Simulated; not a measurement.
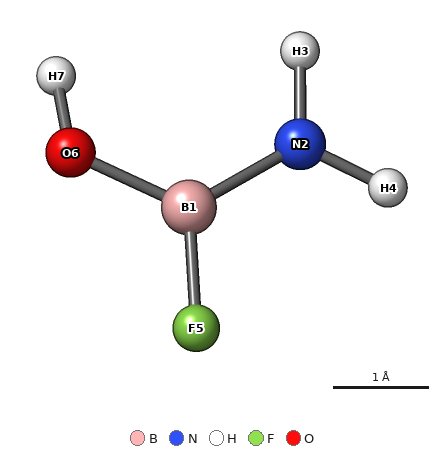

Fig. 1: The starting structure (ball-and-stick view, seen at a tilt; atoms are numbered from 1 in the order of the input). Bond lengths as drawn: B–F 1.33 Å, B–N 1.44 Å, B–O 1.37 Å, H–N 1.03 to 1.05 Å and H–O 0.99 Å.

## Molecular dynamics, with input and output: BNH3OF (part 1 of 4)

- system: BNH3OF
- method: RKS PBE/def2-SVP

It belongs to a series of runs on one base structure; here: dynamics from the last frame of an earlier run. Figures and captions count atoms from 1; the log counts them from 0 in places.

The input
```yaml
crystal:
  periodic: [false, false, false]
  atoms:
    - { symbol: B, position_ang: [-0.148299, -0.163985, -0.017843] }
    - { symbol: "N", position_ang: [-0.115175, -0.018614, 1.412426] }
    - { symbol: H, position_ang: [-0.845418, 0.496926, 1.963418] }
    - { symbol: H, position_ang: [0.62418, -0.471682, 1.970545] }
    - { symbol: F, position_ang: [0.854953, -0.779668, -0.647564] }
    - { symbol: O, position_ang: [-1.115595, 0.426809, -0.793881] }
    - { symbol: H, position_ang: [-1.69385, 1.135771, -0.405013] }
basis:
  gaussian: { orbitals: def2-SVP }
hamiltonian:
  xc: pbe
md:
  timestep: 0.5
  n_steps: 250
  ensemble: nve
  temperature: 500.0
  initial_velocities: maxwell_boltzmann
  seed: 551413
  masses: [{ species: H, mass: 2.014 }]
```

Launched with:
```bash
dft run input.yaml --threads 1 --pin off --max-ram 2048MiB --backend cpu --events-out ev --progress --plain --runs-dir out
```

The program's output
```
Engine: dft, aarch64-unknown-linux-gnu
Functional definition: PBE
  parameter kappa = 0.804
  parameter beta = 0.06672455060314922
  exchange = pbe_x(kappa = kappa, mu = beta*pi^2/3)
  correlation = pbe_c(beta = beta)
791 factors; their error is unknown
mean field evaluation 1: about -6960.1929 eV, gradient 7.4e1 eV
mean field evaluation 2: about -6941.0873 eV, gradient 1.2e2 eV
mean field evaluation 4: about -6970.1937 eV, gradient 7.0e0 eV
mean field evaluation 8: about -6970.2646 eV, gradient 2.2e-1 eV
mean field evaluation 16: about -6970.2317 eV, gradient 1.3e-4 eV
mean field -6970.23174322 eV, -256.1512919705 hartree, gradient 2.0e-5 eV, S^2 0.000000; 0 other end points of the search recorded, 0 dependent functions left out
the calculation of the forces begins
reference -6970.23177208 eV, -256.1512930311 hartree; 16, 16 occupied and 55, 55 virtual orbitals, 791 factors
md step     0: t =     0.00 fs  T =   500.0 K  F+E_penalty+E_count = -6970.23174322 eV  E_kin = 0.323150 eV  conserved = -6969.90859322 eV  (26 SCF iters)
these checks for a lower state are left out or cut short: starts, cluster_reference, orbital_swaps, neighbouring_geometries, increment
791 factors; their error is unknown
mean field -6970.24217892 eV, -256.1516754755 hartree, gradient 1.8e-5 eV, S^2 0.000000; 0 other end points of the search recorded, 0 dependent functions left out
the calculation of the forces begins
reference -6970.24220775 eV, -256.1516765351 hartree; 16, 16 occupied and 55, 55 virtual orbitals, 791 factors
md step     1: t =     0.50 fs  T =   516.0 K  F+E_penalty+E_count = -6970.24217892 eV  E_kin = 0.333517 eV  conserved = -6969.90866242 eV  (28 SCF iters)
[... from here on the SCF iterations and repeated set-up lines of each step are left out, up to the last step ...]
md step     2: t =     1.00 fs  T =   531.9 K  F+E_penalty+E_count = -6970.25251144 eV  E_kin = 0.343774 eV  conserved = -6969.90873707 eV  (28 SCF iters)
md step     3: t =     1.50 fs  T =   545.8 K  F+E_penalty+E_count = -6970.26153426 eV  E_kin = 0.352737 eV  conserved = -6969.90879706 eV  (28 SCF iters)
md step     4: t =     2.00 fs  T =   556.1 K  F+E_penalty+E_count = -6970.26825490 eV  E_kin = 0.359430 eV  conserved = -6969.90882502 eV  (28 SCF iters)
md step     5: t =     2.50 fs  T =   562.2 K  F+E_penalty+E_count = -6970.27215788 eV  E_kin = 0.363343 eV  conserved = -6969.90881499 eV  (27 SCF iters)
md step     6: t =     3.00 fs  T =   564.0 K  F+E_penalty+E_count = -6970.27329665 eV  E_kin = 0.364519 eV  conserved = -6969.90877733 eV  (27 SCF iters)
md step     7: t =     3.50 fs  T =   562.3 K  F+E_penalty+E_count = -6970.27214103 eV  E_kin = 0.363404 eV  conserved = -6969.90873662 eV  (27 SCF iters)
md step     8: t =     4.00 fs  T =   557.8 K  F+E_penalty+E_count = -6970.26921850 eV  E_kin = 0.360499 eV  conserved = -6969.90871989 eV  (27 SCF iters)
md step     9: t =     4.50 fs  T =   550.8 K  F+E_penalty+E_count = -6970.26472245 eV  E_kin = 0.355982 eV  conserved = -6969.90874091 eV  (28 SCF iters)
md step    10: t =     5.00 fs  T =   540.8 K  F+E_penalty+E_count = -6970.25831512 eV  E_kin = 0.349525 eV  conserved = -6969.90879049 eV  (28 SCF iters)
md step    11: t =     5.50 fs  T =   526.7 K  F+E_penalty+E_count = -6970.24926255 eV  E_kin = 0.340421 eV  conserved = -6969.90884150 eV  (28 SCF iters)
md step    12: t =     6.00 fs  T =   507.5 K  F+E_penalty+E_count = -6970.23683672 eV  E_kin = 0.327973 eV  conserved = -6969.90886327 eV  (28 SCF iters)
md step    13: t =     6.50 fs  T =   482.6 K  F+E_penalty+E_count = -6970.22076300 eV  E_kin = 0.311924 eV  conserved = -6969.90883907 eV  (28 SCF iters)
md step    14: t =     7.00 fs  T =   452.9 K  F+E_penalty+E_count = -6970.20146912 eV  E_kin = 0.292697 eV  conserved = -6969.90877250 eV  (28 SCF iters)
md step    15: t =     7.50 fs  T =   419.9 K  F+E_penalty+E_count = -6970.18003412 eV  E_kin = 0.271351 eV  conserved = -6969.90868292 eV  (28 SCF iters)
md step    16: t =     8.00 fs  T =   385.7 K  F+E_penalty+E_count = -6970.15790295 eV  E_kin = 0.249310 eV  conserved = -6969.90859321 eV  (28 SCF iters)
md step    17: t =     8.50 fs  T =   352.8 K  F+E_penalty+E_count = -6970.13653439 eV  E_kin = 0.228014 eV  conserved = -6969.90852089 eV  (28 SCF iters)
md step    18: t =     9.00 fs  T =   322.8 K  F+E_penalty+E_count = -6970.11712810 eV  E_kin = 0.208655 eV  conserved = -6969.90847360 eV  (26 SCF iters)
md step    19: t =     9.50 fs  T =   297.1 K  F+E_penalty+E_count = -6970.10049813 eV  E_kin = 0.192048 eV  conserved = -6969.90845014 eV  (28 SCF iters)
md step    20: t =    10.00 fs  T =   276.4 K  F+E_penalty+E_count = -6970.08707562 eV  E_kin = 0.178630 eV  conserved = -6969.90844550 eV  (28 SCF iters)
md step    21: t =    10.50 fs  T =   260.7 K  F+E_penalty+E_count = -6970.07697678 eV  E_kin = 0.168522 eV  conserved = -6969.90845491 eV  (28 SCF iters)
md step    22: t =    11.00 fs  T =   250.0 K  F+E_penalty+E_count = -6970.07007473 eV  E_kin = 0.161599 eV  conserved = -6969.90847582 eV  (28 SCF iters)
md step    23: t =    11.50 fs  T =   243.7 K  F+E_penalty+E_count = -6970.06604244 eV  E_kin = 0.157535 eV  conserved = -6969.90850790 eV  (28 SCF iters)
md step    24: t =    12.00 fs  T =   241.1 K  F+E_penalty+E_count = -6970.06436713 eV  E_kin = 0.155816 eV  conserved = -6969.90855105 eV  (28 SCF iters)
md step    25: t =    12.50 fs  T =   241.0 K  F+E_penalty+E_count = -6970.06436484 eV  E_kin = 0.155762 eV  conserved = -6969.90860262 eV  (28 SCF iters)
md step    26: t =    13.00 fs  T =   242.3 K  F+E_penalty+E_count = -6970.06523558 eV  E_kin = 0.156581 eV  conserved = -6969.90865507 eV  (28 SCF iters)
md step    27: t =    13.50 fs  T =   243.7 K  F+E_penalty+E_count = -6970.06619024 eV  E_kin = 0.157495 eV  conserved = -6969.90869534 eV  (28 SCF iters)
md step    28: t =    14.00 fs  T =   244.4 K  F+E_penalty+E_count = -6970.06665073 eV  E_kin = 0.157942 eV  conserved = -6969.90870877 eV  (28 SCF iters)
md step    29: t =    14.50 fs  T =   244.1 K  F+E_penalty+E_count = -6970.06647082 eV  E_kin = 0.157786 eV  conserved = -6969.90868492 eV  (28 SCF iters)
md step    30: t =    15.00 fs  T =   243.6 K  F+E_penalty+E_count = -6970.06608011 eV  E_kin = 0.157455 eV  conserved = -6969.90862550 eV  (28 SCF iters)
md step    31: t =    15.50 fs  T =   244.3 K  F+E_penalty+E_count = -6970.06643506 eV  E_kin = 0.157885 eV  conserved = -6969.90855000 eV  (28 SCF iters)
md step    32: t =    16.00 fs  T =   247.9 K  F+E_penalty+E_count = -6970.06871023 eV  E_kin = 0.160219 eV  conserved = -6969.90849093 eV  (28 SCF iters)
md step    33: t =    16.50 fs  T =   255.8 K  F+E_penalty+E_count = -6970.07379700 eV  E_kin = 0.165316 eV  conserved = -6969.90848079 eV  (28 SCF iters)
md step    34: t =    17.00 fs  T =   268.1 K  F+E_penalty+E_count = -6970.08181521 eV  E_kin = 0.173281 eV  conserved = -6969.90853438 eV  (28 SCF iters)
md step    35: t =    17.50 fs  T =   283.6 K  F+E_penalty+E_count = -6970.09189927 eV  E_kin = 0.183261 eV  conserved = -6969.90863831 eV  (28 SCF iters)
md step    36: t =    18.00 fs  T =   299.6 K  F+E_penalty+E_count = -6970.10240998 eV  E_kin = 0.193654 eV  conserved = -6969.90875572 eV  (28 SCF iters)
md step    37: t =    18.50 fs  T =   313.6 K  F+E_penalty+E_count = -6970.11149772 eV  E_kin = 0.202654 eV  conserved = -6969.90884413 eV  (26 SCF iters)
md step    38: t =    19.00 fs  T =   323.2 K  F+E_penalty+E_count = -6970.11775350 eV  E_kin = 0.208879 eV  conserved = -6969.90887477 eV  (28 SCF iters)
md step    39: t =    19.50 fs  T =   327.7 K  F+E_penalty+E_count = -6970.12065873 eV  E_kin = 0.211816 eV  conserved = -6969.90884235 eV  (28 SCF iters)
md step    40: t =    20.00 fs  T =   327.9 K  F+E_penalty+E_count = -6970.12068057 eV  E_kin = 0.211918 eV  conserved = -6969.90876275 eV  (28 SCF iters)
md step    41: t =    20.50 fs  T =   325.5 K  F+E_penalty+E_count = -6970.11904132 eV  E_kin = 0.210379 eV  conserved = -6969.90866272 eV  (28 SCF iters)
md step    42: t =    21.00 fs  T =   323.0 K  F+E_penalty+E_count = -6970.11731017 eV  E_kin = 0.208741 eV  conserved = -6969.90856903 eV  (28 SCF iters)
md step    43: t =    21.50 fs  T =   322.6 K  F+E_penalty+E_count = -6970.11698188 eV  E_kin = 0.208480 eV  conserved = -6969.90850176 eV  (28 SCF iters)
md step    44: t =    22.00 fs  T =   326.0 K  F+E_penalty+E_count = -6970.11915309 eV  E_kin = 0.210682 eV  conserved = -6969.90847139 eV  (28 SCF iters)
md step    45: t =    22.50 fs  T =   334.0 K  F+E_penalty+E_count = -6970.12434150 eV  E_kin = 0.215862 eV  conserved = -6969.90847997 eV  (28 SCF iters)
md step    46: t =    23.00 fs  T =   346.5 K  F+E_penalty+E_count = -6970.13243936 eV  E_kin = 0.223916 eV  conserved = -6969.90852329 eV  (28 SCF iters)
md step    47: t =    23.50 fs  T =   362.3 K  F+E_penalty+E_count = -6970.14277034 eV  E_kin = 0.234177 eV  conserved = -6969.90859331 eV  (27 SCF iters)
md step    48: t =    24.00 fs  T =   379.9 K  F+E_penalty+E_count = -6970.15421281 eV  E_kin = 0.245533 eV  conserved = -6969.90868008 eV  (28 SCF iters)
md step    49: t =    24.50 fs  T =   397.0 K  F+E_penalty+E_count = -6970.16536051 eV  E_kin = 0.256588 eV  conserved = -6969.90877252 eV  (29 SCF iters)
md step    50: t =    25.00 fs  T =   411.3 K  F+E_penalty+E_count = -6970.17470654 eV  E_kin = 0.265848 eV  conserved = -6969.90885823 eV  (28 SCF iters)
md step    51: t =    25.50 fs  T =   420.7 K  F+E_penalty+E_count = -6970.18085100 eV  E_kin = 0.271928 eV  conserved = -6969.90892266 eV  (28 SCF iters)
md step    52: t =    26.00 fs  T =   423.6 K  F+E_penalty+E_count = -6970.18273717 eV  E_kin = 0.273787 eV  conserved = -6969.90895005 eV  (28 SCF iters)
md step    53: t =    26.50 fs  T =   419.3 K  F+E_penalty+E_count = -6970.17990028 eV  E_kin = 0.270974 eV  conserved = -6969.90892665 eV  (27 SCF iters)
md step    54: t =    27.00 fs  T =   408.2 K  F+E_penalty+E_count = -6970.17267351 eV  E_kin = 0.263826 eV  conserved = -6969.90884790 eV  (28 SCF iters)
md step    55: t =    27.50 fs  T =   392.3 K  F+E_penalty+E_count = -6970.16224849 eV  E_kin = 0.253523 eV  conserved = -6969.90872533 eV  (28 SCF iters)
md step    56: t =    28.00 fs  T =   374.3 K  F+E_penalty+E_count = -6970.15048215 eV  E_kin = 0.241892 eV  conserved = -6969.90859037 eV  (28 SCF iters)
md step    57: t =    28.50 fs  T =   357.3 K  F+E_penalty+E_count = -6970.13940831 eV  E_kin = 0.230921 eV  conserved = -6969.90848734 eV  (27 SCF iters)
md step    58: t =    29.00 fs  T =   343.7 K  F+E_penalty+E_count = -6970.13056486 eV  E_kin = 0.222108 eV  conserved = -6969.90845636 eV  (28 SCF iters)
md step    59: t =    29.50 fs  T =   334.0 K  F+E_penalty+E_count = -6970.12439923 eV  E_kin = 0.215887 eV  conserved = -6969.90851219 eV  (28 SCF iters)
md step    60: t =    30.00 fs  T =   327.1 K  F+E_penalty+E_count = -6970.12005432 eV  E_kin = 0.211420 eV  conserved = -6969.90863425 eV  (29 SCF iters)
md step    61: t =    30.50 fs  T =   320.1 K  F+E_penalty+E_count = -6970.11568143 eV  E_kin = 0.206907 eV  conserved = -6969.90877459 eV  (28 SCF iters)
md step    62: t =    31.00 fs  T =   309.9 K  F+E_penalty+E_count = -6970.10916355 eV  E_kin = 0.200284 eV  conserved = -6969.90887915 eV  (28 SCF iters)
md step    63: t =    31.50 fs  T =   294.0 K  F+E_penalty+E_count = -6970.09893251 eV  E_kin = 0.190022 eV  conserved = -6969.90891034 eV  (28 SCF iters)
md step    64: t =    32.00 fs  T =   271.8 K  F+E_penalty+E_count = -6970.08454843 eV  E_kin = 0.175691 eV  conserved = -6969.90885788 eV  (28 SCF iters)
md step    65: t =    32.50 fs  T =   244.7 K  F+E_penalty+E_count = -6970.06686623 eV  E_kin = 0.158129 eV  conserved = -6969.90873728 eV  (28 SCF iters)
md step    66: t =    33.00 fs  T =   215.4 K  F+E_penalty+E_count = -6970.04780462 eV  E_kin = 0.139224 eV  conserved = -6969.90858027 eV  (28 SCF iters)
md step    67: t =    33.50 fs  T =   187.9 K  F+E_penalty+E_count = -6970.02985925 eV  E_kin = 0.121436 eV  conserved = -6969.90842304 eV  (28 SCF iters)
md step    68: t =    34.00 fs  T =   165.9 K  F+E_penalty+E_count = -6970.01553303 eV  E_kin = 0.107235 eV  conserved = -6969.90829800 eV  (28 SCF iters)
md step    69: t =    34.50 fs  T =   152.5 K  F+E_penalty+E_count = -6970.00681950 eV  E_kin = 0.098591 eV  conserved = -6969.90822868 eV  (28 SCF iters)
md step    70: t =    35.00 fs  T =   149.5 K  F+E_penalty+E_count = -6970.00482664 eV  E_kin = 0.096600 eV  conserved = -6969.90822660 eV  (28 SCF iters)
md step    71: t =    35.50 fs  T =   156.7 K  F+E_penalty+E_count = -6970.00958850 eV  E_kin = 0.101297 eV  conserved = -6969.90829120 eV  (28 SCF iters)
md step    72: t =    36.00 fs  T =   172.8 K  F+E_penalty+E_count = -6970.02007625 eV  E_kin = 0.111667 eV  conserved = -6969.90840954 eV  (28 SCF iters)
md step    73: t =    36.50 fs  T =   194.7 K  F+E_penalty+E_count = -6970.03439870 eV  E_kin = 0.125838 eV  conserved = -6969.90856067 eV  (28 SCF iters)
md step    74: t =    37.00 fs  T =   218.8 K  F+E_penalty+E_count = -6970.05014567 eV  E_kin = 0.141428 eV  conserved = -6969.90871747 eV  (28 SCF iters)
md step    75: t =    37.50 fs  T =   241.3 K  F+E_penalty+E_count = -6970.06482572 eV  E_kin = 0.155974 eV  conserved = -6969.90885144 eV  (28 SCF iters)
md step    76: t =    38.00 fs  T =   259.0 K  F+E_penalty+E_count = -6970.07633492 eV  E_kin = 0.167400 eV  conserved = -6969.90893451 eV  (27 SCF iters)
md step    77: t =    38.50 fs  T =   269.9 K  F+E_penalty+E_count = -6970.08340279 eV  E_kin = 0.174458 eV  conserved = -6969.90894466 eV  (28 SCF iters)
md step    78: t =    39.00 fs  T =   274.0 K  F+E_penalty+E_count = -6970.08593325 eV  E_kin = 0.177061 eV  conserved = -6969.90887253 eV  (28 SCF iters)
md step    79: t =    39.50 fs  T =   272.9 K  F+E_penalty+E_count = -6970.08513140 eV  E_kin = 0.176401 eV  conserved = -6969.90873020 eV  (28 SCF iters)
md step    80: t =    40.00 fs  T =   270.4 K  F+E_penalty+E_count = -6970.08329076 eV  E_kin = 0.174736 eV  conserved = -6969.90855525 eV  (28 SCF iters)
md step    81: t =    40.50 fs  T =   270.4 K  F+E_penalty+E_count = -6970.08318523 eV  E_kin = 0.174780 eV  conserved = -6969.90840514 eV  (28 SCF iters)
md step    82: t =    41.00 fs  T =   276.7 K  F+E_penalty+E_count = -6970.08717342 eV  E_kin = 0.178836 eV  conserved = -6969.90833693 eV  (28 SCF iters)
md step    83: t =    41.50 fs  T =   290.8 K  F+E_penalty+E_count = -6970.09632577 eV  E_kin = 0.187945 eV  conserved = -6969.90838046 eV  (28 SCF iters)
md step    84: t =    42.00 fs  T =   311.7 K  F+E_penalty+E_count = -6970.10996784 eV  E_kin = 0.201445 eV  conserved = -6969.90852292 eV  (28 SCF iters)
md step    85: t =    42.50 fs  T =   336.0 K  F+E_penalty+E_count = -6970.12587776 eV  E_kin = 0.217164 eV  conserved = -6969.90871343 eV  (28 SCF iters)
md step    86: t =    43.00 fs  T =   359.2 K  F+E_penalty+E_count = -6970.14106203 eV  E_kin = 0.232175 eV  conserved = -6969.90888713 eV  (28 SCF iters)
md step    87: t =    43.50 fs  T =   377.2 K  F+E_penalty+E_count = -6970.15275587 eV  E_kin = 0.243764 eV  conserved = -6969.90899175 eV  (28 SCF iters)
md step    88: t =    44.00 fs  T =   387.2 K  F+E_penalty+E_count = -6970.15924351 eV  E_kin = 0.250240 eV  conserved = -6969.90900389 eV  (28 SCF iters)
md step    89: t =    44.50 fs  T =   388.9 K  F+E_penalty+E_count = -6970.16025008 eV  E_kin = 0.251321 eV  conserved = -6969.90892868 eV  (28 SCF iters)
md step    90: t =    45.00 fs  T =   383.9 K  F+E_penalty+E_count = -6970.15688550 eV  E_kin = 0.248094 eV  conserved = -6969.90879143 eV  (28 SCF iters)
md step    91: t =    45.50 fs  T =   375.4 K  F+E_penalty+E_count = -6970.15126644 eV  E_kin = 0.242640 eV  conserved = -6969.90862621 eV  (28 SCF iters)
md step    92: t =    46.00 fs  T =   367.5 K  F+E_penalty+E_count = -6970.14598457 eV  E_kin = 0.237517 eV  conserved = -6969.90846745 eV  (28 SCF iters)
md step    93: t =    46.50 fs  T =   363.9 K  F+E_penalty+E_count = -6970.14355250 eV  E_kin = 0.235207 eV  conserved = -6969.90834582 eV  (28 SCF iters)
md step    94: t =    47.00 fs  T =   367.7 K  F+E_penalty+E_count = -6970.14590633 eV  E_kin = 0.237620 eV  conserved = -6969.90828590 eV  (27 SCF iters)
md step    95: t =    47.50 fs  T =   380.2 K  F+E_penalty+E_count = -6970.15401259 eV  E_kin = 0.245710 eV  conserved = -6969.90830234 eV  (28 SCF iters)
md step    96: t =    48.00 fs  T =   401.1 K  F+E_penalty+E_count = -6970.16763039 eV  E_kin = 0.259233 eV  conserved = -6969.90839768 eV  (26 SCF iters)
md step    97: t =    48.50 fs  T =   428.2 K  F+E_penalty+E_count = -6970.18527752 eV  E_kin = 0.276719 eV  conserved = -6969.90855837 eV  (28 SCF iters)
md step    98: t =    49.00 fs  T =   457.5 K  F+E_penalty+E_count = -6970.20444822 eV  E_kin = 0.295693 eV  conserved = -6969.90875508 eV  (28 SCF iters)
md step    99: t =    49.50 fs  T =   484.5 K  F+E_penalty+E_count = -6970.22208263 eV  E_kin = 0.313137 eV  conserved = -6969.90894607 eV  (28 SCF iters)
md step   100: t =    50.00 fs  T =   504.6 K  F+E_penalty+E_count = -6970.23522591 eV  E_kin = 0.326140 eV  conserved = -6969.90908545 eV  (28 SCF iters)
md step   101: t =    50.50 fs  T =   514.6 K  F+E_penalty+E_count = -6970.24174198 eV  E_kin = 0.332606 eV  conserved = -6969.90913559 eV  (28 SCF iters)
md step   102: t =    51.00 fs  T =   513.4 K  F+E_penalty+E_count = -6970.24089149 eV  E_kin = 0.331811 eV  conserved = -6969.90908017 eV  (28 SCF iters)
md step   103: t =    51.50 fs  T =   502.3 K  F+E_penalty+E_count = -6970.23357180 eV  E_kin = 0.324638 eV  conserved = -6969.90893369 eV  (28 SCF iters)
md step   104: t =    52.00 fs  T =   484.8 K  F+E_penalty+E_count = -6970.22207671 eV  E_kin = 0.313334 eV  conserved = -6969.90874238 eV  (28 SCF iters)
md step   105: t =    52.50 fs  T =   465.4 K  F+E_penalty+E_count = -6970.20937938 eV  E_kin = 0.300809 eV  conserved = -6969.90857001 eV  (28 SCF iters)
md step   106: t =    53.00 fs  T =   448.2 K  F+E_penalty+E_count = -6970.19815582 eV  E_kin = 0.289683 eV  conserved = -6969.90847298 eV  (28 SCF iters)
md step   107: t =    53.50 fs  T =   435.5 K  F+E_penalty+E_count = -6970.18992498 eV  E_kin = 0.281449 eV  conserved = -6969.90847605 eV  (28 SCF iters)
md step   108: t =    54.00 fs  T =   427.2 K  F+E_penalty+E_count = -6970.18466494 eV  E_kin = 0.276101 eV  conserved = -6969.90856345 eV  (28 SCF iters)
md step   109: t =    54.50 fs  T =   421.4 K  F+E_penalty+E_count = -6970.18103837 eV  E_kin = 0.272347 eV  conserved = -6969.90869096 eV  (28 SCF iters)
md step   110: t =    55.00 fs  T =   415.1 K  F+E_penalty+E_count = -6970.17705983 eV  E_kin = 0.268252 eV  conserved = -6969.90880815 eV  (27 SCF iters)
md step   111: t =    55.50 fs  T =   405.4 K  F+E_penalty+E_count = -6970.17086789 eV  E_kin = 0.261990 eV  conserved = -6969.90887831 eV  (27 SCF iters)
md step   112: t =    56.00 fs  T =   390.6 K  F+E_penalty+E_count = -6970.16130096 eV  E_kin = 0.252414 eV  conserved = -6969.90888716 eV  (27 SCF iters)
md step   113: t =    56.50 fs  T =   370.3 K  F+E_penalty+E_count = -6970.14814616 eV  E_kin = 0.239307 eV  conserved = -6969.90883867 eV  (27 SCF iters)
md step   114: t =    57.00 fs  T =   345.6 K  F+E_penalty+E_count = -6970.13210287 eV  E_kin = 0.223356 eV  conserved = -6969.90874704 eV  (28 SCF iters)
md step   115: t =    57.50 fs  T =   318.7 K  F+E_penalty+E_count = -6970.11457603 eV  E_kin = 0.205946 eV  conserved = -6969.90862960 eV  (26 SCF iters)
md step   116: t =    58.00 fs  T =   292.3 K  F+E_penalty+E_count = -6970.09740533 eV  E_kin = 0.188902 eV  conserved = -6969.90850381 eV  (28 SCF iters)
md step   117: t =    58.50 fs  T =   269.5 K  F+E_penalty+E_count = -6970.08258336 eV  E_kin = 0.174197 eV  conserved = -6969.90838675 eV  (28 SCF iters)
md step   118: t =    59.00 fs  T =   253.3 K  F+E_penalty+E_count = -6970.07197210 eV  E_kin = 0.163676 eV  conserved = -6969.90829641 eV  (28 SCF iters)
md step   119: t =    59.50 fs  T =   245.6 K  F+E_penalty+E_count = -6970.06700735 eV  E_kin = 0.158756 eV  conserved = -6969.90825132 eV  (28 SCF iters)
```

Run time: the PBE/def2-SVP dynamics run behind this (7 atoms in its input) took 6.4 min of wall time on one thread of Arm Neoverse V1, with a peak memory of 0.11 GiB. The host was shared, so the time is rough. The program was a development build.
